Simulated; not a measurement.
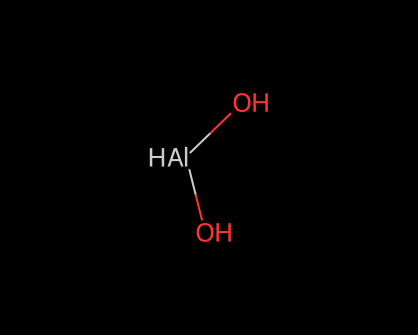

Figure made from data computed with an electronic-structure code.

Give its SMILES.

Answer. [OH][AlH][OH]

What is the molecular formula?

Answer. AlH3O2.

An optimisation with PBE0-D4/def2-TZVP gave a structure of which point group?

Answer. C2v.

The PBE0-D4/def2-TZVP relaxation behind this (6 atoms in its input) took 2.6 s (wall time) on 4 threads of Intel Xeon 6975P-C. The host was shared, so the time is rough. The program was a development build.
